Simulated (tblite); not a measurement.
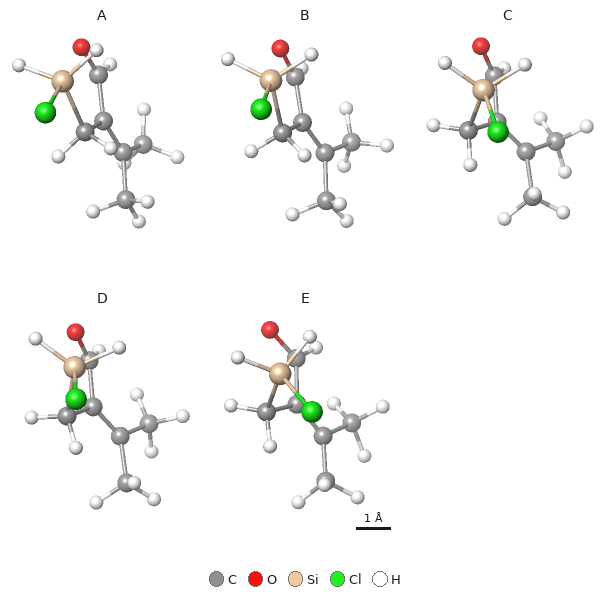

5 geometries from one relaxation of C6H11ClOSi, in shuffled order. A ball-and-stick model, seen from a free direction.

The calculation used GFN2-xTB geometry optimisation, gas phase in tblite 0.8.0. 

Order the frames from highest to lowest energy.

E, C, D, B, A. They are steps 0, 43, 84, 110, 164, at +19.9 kcal/mol, +3.74 kcal/mol, +1.94 kcal/mol, +0.90 kcal/mol relative to the last. The energy falls by 19.9 kcal/mol in 164 geometry steps. The largest move after the best rigid fit is that of the Cl atom, 1.97 Å. Largest moves by element: Cl 1.97 Å, H 1.49 Å, C 0.74 Å, O 0.70 Å, Si 0.54 Å. Some distances before and after: O–Si 2.980 → 2.273 Å, C–Si 3.247 → 2.898 Å, C–O 1.272 → 1.220 Å, C–H 1.136 → 1.089 Å. Among the angles between lasting bonds that change: C–C–C 116.0° → 125.9°, Cl–Si–H 110.3° → 100.6°, C–Si–Cl 108.1° → 99.0°. Among other motions, groups turn about C–Si by about 70°, C–C by about 55°, C–C by about 50°.

Cost: a run of the GFN2-xTB geometry optimisation behind this (20 atoms in its input) took 2.3 s of wall time on one thread of Intel Xeon at 2.7 GHz, with a peak memory of 0.18 GiB. The host was shared, so the time is rough.
